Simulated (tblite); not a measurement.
**Geometry relaxation of AlNH2Cl2**

AlNH2Cl2, computed with GFN2-xTB, R-SCC (tblite 0.8.0).

The geometry comes from this level: PBE0-D4/def2-TZVP.

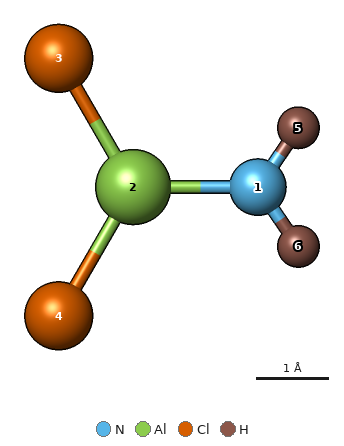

Figure 1. The structure as given in the input (ball-and-stick view, seen on its broad side; atoms are numbered from 1 in the order of the input). Sticks mark near contacts. Bond lengths as drawn: Al–Cl 2.08 Å, Al–N 1.75 Å and H–N 1.01 Å.

## Input file (run.py)
```python
# GFN2-xTB geometry optimisation
import json
import numpy as np
from tblite.interface import Calculator
from tblite.interface import symbols_to_numbers
from scipy.optimize import minimize

symbols = list(map(str, np.loadtxt("molecule.xyz", skiprows=2, usecols=0, dtype=str, ndmin=1)))
numbers = np.array(symbols_to_numbers(symbols))
positions = np.loadtxt("molecule.xyz", skiprows=2, usecols=(1, 2, 3), ndmin=2) / 0.52917721

calc = Calculator("GFN2-xTB", numbers, positions, charge=0, uhf=0)
calc.set("verbosity", 0)
calc.set("accuracy", 0.01)
last, frames, energies, grads = [None], [], [], []

def fun(x):
    calc.update(x.reshape(-1, 3))
    last[0] = calc.singlepoint(last[0])
    return float(last[0].get('energy')), last[0].get('gradient').ravel()

def show(x):
    e, g = fun(x)
    frames.append(x.reshape(-1, 3).tolist())
    energies.append(e)
    grads.append(g.reshape(-1, 3).tolist())
    print(f"{len(energies) - 1:4d} {e:16.9f} {np.abs(g).max():12.3e} {np.linalg.norm(g):12.3e}")

print("step      energy/Eh       max grad     grad norm")
show(positions.ravel())
opt = minimize(fun, positions.ravel(), jac=True, method="BFGS", callback=show, options={"gtol": 3e-05, "maxiter": 500})
print("converged:", opt.success, "-", opt.message)
fun(opt.x)
sp = last[0]
final = opt.x.reshape(-1, 3)
print("final geometry (angstrom)")
for s, p in zip(symbols, final * 0.529177210903):
    print(f"{s:<2} {p[0]:12.6f} {p[1]:12.6f} {p[2]:12.6f}")
print(f"Total energy: {sp.get('energy') * 2625.4996:.8f} kJ/mol")
eps = np.atleast_2d(sp.get("orbital-energies")) * 27.211386
occ = np.atleast_2d(sp.get("orbital-occupations"))
filled = occ.sum(axis=0) if eps.shape[0] == 1 else occ[0]
homo = np.nonzero(filled > 0.5)[0].max()
print("  MO   occupation   energy/eV")
for i in range(max(0, homo - 4), min(eps.shape[1], homo + 5)):
    print(f"{i + 1:4d} {filled[i]:10.4f} {eps[0, i]:12.4f}")
mu = sp.get("dipole") * 2.541746
print(f"Dipole moment: {np.linalg.norm(mu):.4f} D, components " + " ".join(f"{c:.4f}" for c in mu))
q = sp.get("charges")
print("Charges:", " ".join(f"{s}{i + 1}={c:+.4f}" for i, (s, c) in enumerate(zip(symbols, q))))
out = {k: np.asarray(sp.get(k)).tolist() for k in ("energy", "gradient", "charges", "dipole", "orbital-energies", "orbital-occupations")}
out.update(symbols=symbols, positions=(positions * 0.529177210903).tolist(), final=final.tolist(), frames=frames, step_energies=energies, grads=grads, success=bool(opt.success))
json.dump(out, open("results.json", "w"))
```

## File molecule.xyz
```
6

N     -0.150800     1.005400    -0.089000
Al     0.116500    -0.715300     0.048700
Cl     1.566400    -1.444300     1.352800
Cl    -1.014300    -2.040600    -1.091200
H      0.356900     1.702800     0.429400
H     -0.832500     1.427900    -0.697000
```

Hardware: 1 thread of Intel Xeon @ 2.70GHz, 189 GiB of memory available, shared host.

Launch command:
```bash
python run.py
```

## What the program printed
```
step      energy/Eh       max grad     grad norm
   0    -14.268335600    2.883e-02    3.812e-02
   1    -14.269492314    1.556e-02    2.401e-02
   2    -14.270379091    5.722e-03    8.478e-03
   3    -14.270443163    3.494e-03    6.546e-03
   4    -14.270523515    1.407e-03    3.085e-03
   5    -14.270535334    8.122e-04    1.308e-03
   6    -14.270536555    2.169e-04    2.699e-04
   7    -14.270536610    5.797e-05    1.065e-04
   8    -14.270536625    5.434e-05    1.106e-04
   9    -14.270536651    5.571e-05    1.274e-04
  10    -14.270536699    8.401e-05    1.544e-04
  11    -14.270536782    1.221e-04    1.870e-04
  12    -14.270536887    1.369e-04    2.031e-04
  13    -14.270536920    8.779e-05    1.533e-04
  14    -14.270536945    3.704e-05    8.541e-05
  15    -14.270536957    4.871e-05    7.939e-05
  16    -14.270536968    7.121e-05    8.641e-05
  17    -14.270536977    5.888e-05    6.802e-05
  18    -14.270536982    2.355e-05    2.812e-05
converged: True - Optimization terminated successfully.
final geometry (angstrom)
N     -0.149482     0.996926    -0.088306
Al     0.122131    -0.751555     0.051544
Cl     1.540308    -1.434910     1.329108
Cl    -0.992845    -2.020271    -1.069867
H      0.350410     1.709078     0.423760
H     -0.828323     1.436632    -0.692539
Total energy: -37467.28913688 kJ/mol
  MO   occupation   energy/eV
   8     2.0000     -12.1008
   9     2.0000     -12.0734
  10     2.0000     -12.0480
  11     2.0000     -11.8181
  12     2.0000     -10.8767
  13     0.0000      -6.7779
  14     0.0000      -3.8027
  15     0.0000      -1.6134
  16     0.0000      -1.0307
Dipole moment: 2.0814 D, components -0.3185 2.0503 -0.1641
Charges: N1=-0.3935 Al2=+0.3303 Cl3=-0.1485 Cl4=-0.1485 H5=+0.1801 H6=+0.1801
```

## Trajectory as extended XYZ (Å, eV, eV/Å), 19 frames, from step=0 to step=18
```
6
Properties=species:S:1:pos:R:3:forces:R:3 step=0 energy=-388.26119
N    -0.1508    1.0054   -0.0890   -0.0506   0.3245  -0.0261
Al    0.1165   -0.7153    0.0487    0.2301  -1.4827   0.1181
Cl    1.5664   -1.4443    1.3528   -0.5858   0.2810  -0.5277
Cl   -1.0143   -2.0406   -1.0912    0.4612   0.5231   0.4638
H     0.3569    1.7028    0.4294   -0.0055   0.1823   0.0067
H    -0.8325    1.4279   -0.6970   -0.0493   0.1719  -0.0348
6
Properties=species:S:1:pos:R:3:forces:R:3 step=1 energy=-388.29267
N    -0.1513    1.0087   -0.0893    0.0230  -0.1479   0.0119
Al    0.1189   -0.7306    0.0499    0.1241  -0.8001   0.0636
Cl    1.5604   -1.4414    1.3474   -0.4359   0.2030  -0.3931
Cl   -1.0095   -2.0352   -1.0864    0.3450   0.3835   0.3464
H     0.3568    1.7047    0.4295    0.0000   0.1873   0.0122
H    -0.8330    1.4297   -0.6974   -0.0562   0.1742  -0.0411
6
Properties=species:S:1:pos:R:3:forces:R:3 step=2 energy=-388.31680
N    -0.1509    1.0059   -0.0890    0.0458  -0.2942   0.0237
Al    0.1226   -0.7549    0.0519   -0.0209   0.1346  -0.0109
Cl    1.5477   -1.4355    1.3360   -0.1087   0.0428  -0.0985
Cl   -0.9996   -2.0241   -1.0764    0.0883   0.0882   0.0881
H     0.3568    1.7099    0.4298   -0.0970  -0.0076  -0.0909
H    -0.8346    1.4345   -0.6985    0.0926   0.0363   0.0886
6
Properties=species:S:1:pos:R:3:forces:R:3 step=3 energy=-388.31854
N    -0.1504    1.0029   -0.0888    0.0279  -0.1797   0.0144
Al    0.1228   -0.7557    0.0519   -0.0226   0.1463  -0.0118
Cl    1.5455   -1.4346    1.3340   -0.0651   0.0230  -0.0591
Cl   -0.9978   -2.0222   -1.0746    0.0536   0.0503   0.0533
H     0.3558    1.7102    0.4288   -0.0990  -0.0436  -0.0951
H    -0.8336    1.4353   -0.6976    0.1052   0.0036   0.0983
6
Properties=species:S:1:pos:R:3:forces:R:3 step=4 energy=-388.32073
N    -0.1495    0.9970   -0.0883   -0.0044   0.0280  -0.0022
Al    0.1225   -0.7541    0.0518   -0.0090   0.0586  -0.0047
Cl    1.5419   -1.4331    1.3307   -0.0071  -0.0017  -0.0067
Cl   -0.9949   -2.0193   -1.0717    0.0070   0.0014   0.0067
H     0.3526    1.7094    0.4258   -0.0589  -0.0583  -0.0587
H    -0.8304    1.4360   -0.6946    0.0723  -0.0280   0.0656
6
Properties=species:S:1:pos:R:3:forces:R:3 step=5 energy=-388.32105
N    -0.1493    0.9957   -0.0882   -0.0065   0.0418  -0.0033
Al    0.1223   -0.7527    0.0517   -0.0010   0.0069  -0.0006
Cl    1.5410   -1.4328    1.3299    0.0026  -0.0049   0.0021
Cl   -0.9941   -2.0185   -1.0709   -0.0010  -0.0059  -0.0013
H     0.3510    1.7085    0.4243   -0.0189  -0.0240  -0.0192
H    -0.8287    1.4358   -0.6929    0.0249  -0.0139   0.0223
6
Properties=species:S:1:pos:R:3:forces:R:3 step=6 energy=-388.32108
N    -0.1493    0.9959   -0.0882   -0.0017   0.0112  -0.0009
Al    0.1222   -0.7523    0.0516    0.0002  -0.0011   0.0000
Cl    1.5410   -1.4328    1.3298    0.0005  -0.0036   0.0003
Cl   -0.9941   -2.0186   -1.0709    0.0005  -0.0037   0.0003
H     0.3506    1.7081    0.4239   -0.0026  -0.0021  -0.0026
H    -0.8282    1.4356   -0.6925    0.0031  -0.0008   0.0029
6
Properties=species:S:1:pos:R:3:forces:R:3 step=7 energy=-388.32108
N    -0.1494    0.9961   -0.0882   -0.0002   0.0014  -0.0001
Al    0.1222   -0.7523    0.0516    0.0000   0.0002  -0.0001
Cl    1.5410   -1.4329    1.3299   -0.0006  -0.0030  -0.0007
Cl   -0.9941   -2.0187   -1.0709    0.0014  -0.0026   0.0012
H     0.3506    1.7081    0.4239   -0.0005   0.0019  -0.0003
H    -0.8282    1.4356   -0.6925   -0.0001   0.0020   0.0000
6
Properties=species:S:1:pos:R:3:forces:R:3 step=8 energy=-388.32108
N    -0.1494    0.9961   -0.0882    0.0001  -0.0005   0.0001
Al    0.1222   -0.7523    0.0516   -0.0001   0.0008  -0.0001
Cl    1.5410   -1.4329    1.3299   -0.0009  -0.0028  -0.0010
Cl   -0.9941   -2.0187   -1.0709    0.0016  -0.0023   0.0014
H     0.3506    1.7081    0.4239   -0.0002   0.0025   0.0000
H    -0.8282    1.4356   -0.6925   -0.0006   0.0024  -0.0004
6
Properties=species:S:1:pos:R:3:forces:R:3 step=9 energy=-388.32108
N    -0.1494    0.9962   -0.0883    0.0004  -0.0024   0.0002
Al    0.1222   -0.7523    0.0516   -0.0002   0.0014  -0.0002
Cl    1.5410   -1.4330    1.3299   -0.0012  -0.0025  -0.0012
Cl   -0.9940   -2.0188   -1.0709    0.0018  -0.0019   0.0016
H     0.3506    1.7081    0.4239    0.0001   0.0029   0.0003
H    -0.8282    1.4357   -0.6925   -0.0010   0.0026  -0.0007
6
Properties=species:S:1:pos:R:3:forces:R:3 step=10 energy=-388.32109
N    -0.1494    0.9963   -0.0883    0.0007  -0.0043   0.0004
Al    0.1222   -0.7522    0.0516   -0.0003   0.0021  -0.0002
Cl    1.5410   -1.4332    1.3298   -0.0015  -0.0021  -0.0015
Cl   -0.9940   -2.0189   -1.0708    0.0020  -0.0014   0.0018
H     0.3506    1.7082    0.4239    0.0006   0.0031   0.0007
H    -0.8282    1.4358   -0.6925   -0.0014   0.0026  -0.0012
6
Properties=species:S:1:pos:R:3:forces:R:3 step=11 energy=-388.32109
N    -0.1494    0.9965   -0.0883    0.0010  -0.0063   0.0005
Al    0.1222   -0.7522    0.0516   -0.0005   0.0029  -0.0003
Cl    1.5409   -1.4336    1.3297   -0.0019  -0.0014  -0.0019
Cl   -0.9938   -2.0193   -1.0707    0.0022  -0.0005   0.0020
H     0.3505    1.7084    0.4238    0.0012   0.0030   0.0013
H    -0.8282    1.4360   -0.6925   -0.0020   0.0023  -0.0017
6
Properties=species:S:1:pos:R:3:forces:R:3 step=12 energy=-388.32109
N    -0.1495    0.9968   -0.0883    0.0011  -0.0070   0.0005
Al    0.1222   -0.7520    0.0516   -0.0007   0.0038  -0.0003
Cl    1.5407   -1.4343    1.3295   -0.0023  -0.0002  -0.0022
Cl   -0.9934   -2.0199   -1.0703    0.0022   0.0009   0.0021
H     0.3504    1.7089    0.4237    0.0021   0.0018   0.0020
H    -0.8282    1.4365   -0.6925   -0.0025   0.0008  -0.0022
6
Properties=species:S:1:pos:R:3:forces:R:3 step=13 energy=-388.32109
N    -0.1495    0.9968   -0.0883    0.0007  -0.0045   0.0003
Al    0.1222   -0.7519    0.0516   -0.0006   0.0032  -0.0002
Cl    1.5406   -1.4346    1.3294   -0.0019   0.0002  -0.0019
Cl   -0.9932   -2.0202   -1.0702    0.0018   0.0011   0.0017
H     0.3503    1.7091    0.4237    0.0020   0.0004   0.0019
H    -0.8282    1.4367   -0.6924   -0.0020  -0.0004  -0.0019
6
Properties=species:S:1:pos:R:3:forces:R:3 step=14 energy=-388.32109
N    -0.1495    0.9968   -0.0883    0.0000  -0.0002  -0.0001
Al    0.1222   -0.7518    0.0515   -0.0004   0.0019  -0.0001
Cl    1.5405   -1.4348    1.3293   -0.0012   0.0002  -0.0012
Cl   -0.9930   -2.0203   -1.0700    0.0012   0.0008   0.0011
H     0.3503    1.7092    0.4236    0.0014  -0.0011   0.0013
H    -0.8282    1.4368   -0.6924   -0.0010  -0.0016  -0.0011
6
Properties=species:S:1:pos:R:3:forces:R:3 step=15 energy=-388.32109
N    -0.1495    0.9968   -0.0883   -0.0004   0.0025  -0.0003
Al    0.1222   -0.7517    0.0515   -0.0002   0.0008   0.0000
Cl    1.5404   -1.4348    1.3292   -0.0006   0.0000  -0.0006
Cl   -0.9930   -2.0203   -1.0700    0.0006   0.0003   0.0006
H     0.3503    1.7092    0.4237    0.0008  -0.0017   0.0007
H    -0.8282    1.4368   -0.6925   -0.0003  -0.0019  -0.0004
6
Properties=species:S:1:pos:R:3:forces:R:3 step=16 energy=-388.32109
N    -0.1495    0.9968   -0.0883   -0.0006   0.0037  -0.0003
Al    0.1221   -0.7517    0.0515    0.0000   0.0000   0.0001
Cl    1.5404   -1.4348    1.3292   -0.0001  -0.0002  -0.0002
Cl   -0.9929   -2.0202   -1.0699    0.0002  -0.0001   0.0002
H     0.3503    1.7091    0.4237    0.0003  -0.0017   0.0002
H    -0.8283    1.4367   -0.6925    0.0002  -0.0016   0.0001
6
Properties=species:S:1:pos:R:3:forces:R:3 step=17 energy=-388.32109
N    -0.1495    0.9969   -0.0883   -0.0005   0.0030  -0.0003
Al    0.1221   -0.7516    0.0515    0.0001  -0.0005   0.0001
Cl    1.5403   -1.4348    1.3291    0.0002  -0.0003   0.0001
Cl   -0.9929   -2.0202   -1.0699   -0.0001  -0.0003  -0.0001
H     0.3504    1.7091    0.4237   -0.0001  -0.0011  -0.0002
H    -0.8283    1.4366   -0.6925    0.0004  -0.0009   0.0003
6
Properties=species:S:1:pos:R:3:forces:R:3 step=18 energy=-388.32109
N    -0.1495    0.9969   -0.0883   -0.0002   0.0012  -0.0001
Al    0.1221   -0.7516    0.0515    0.0000  -0.0003   0.0001
Cl    1.5403   -1.4349    1.3291    0.0002  -0.0001   0.0001
Cl   -0.9929   -2.0203   -1.0699   -0.0001  -0.0002  -0.0001
H     0.3504    1.7091    0.4238   -0.0002  -0.0003  -0.0002
H    -0.8283    1.4366   -0.6925    0.0002  -0.0002   0.0002
```

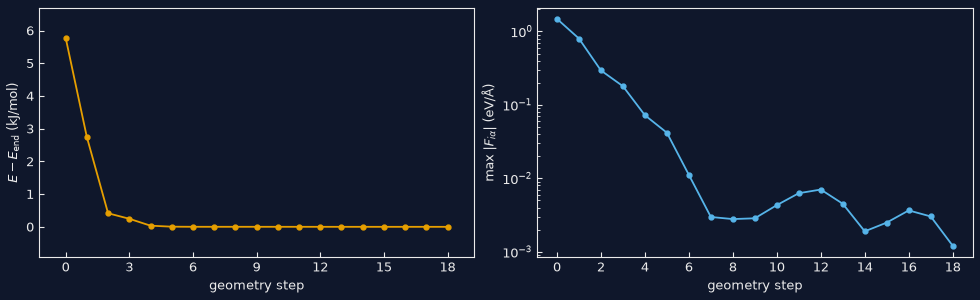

Figure 2. Progress of the relaxation, step by step (steps are counted from 0).

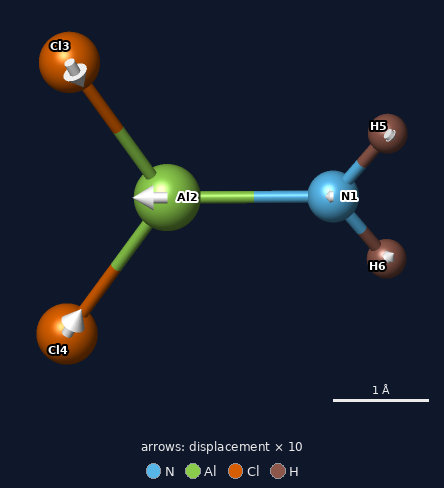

Figure 3. The starting structure with the displacements as white arrows, magnified 10 times (ball-and-stick view, seen at a tilt). The two geometries are laid on each other by the best rigid fit. After 18 geometry steps the energy has fallen by 5.78 kJ/mol. The largest force component goes from 1.5 to 0.0012 eV/Å. The largest moves after the best rigid fit, 0.037 Å, are those of Al2, Cl3 and Cl4. Largest moves by element: Al 0.037 Å, Cl 0.036 Å, H 0.011 Å, N 0.009 Å. Among the contacts that change: Al2–Cl3 2.082 → 2.027 Å, N1–Al2 1.747 → 1.775 Å. (Atoms are counted from 1 in the order of the input.)

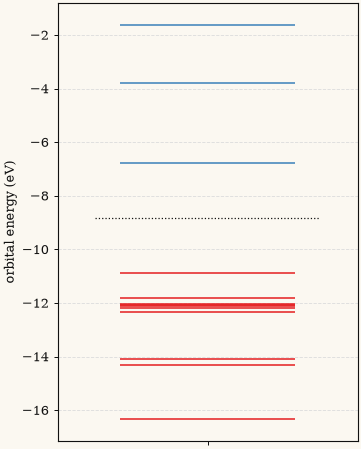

Figure 4. Orbital energies near the frontier; the dotted line parts filled from empty levels, and levels within 0.02 eV of each other stand side by side. Highest filled −10.88 eV, lowest empty −6.78 eV, 4.10 eV apart.

## Summary

| quantity | value |
| --- | --- |
| outcome | converged |
| total energy | −14.270537 hartree |
| basis functions | 33 |
| largest force | 0.001 eV/Å |
| HOMO | −10.88 eV |
| LUMO | −6.78 eV |
| dipole moment | 2.08 D |
| wall time | 1.2 s |
| peak memory | 0.081 GiB |
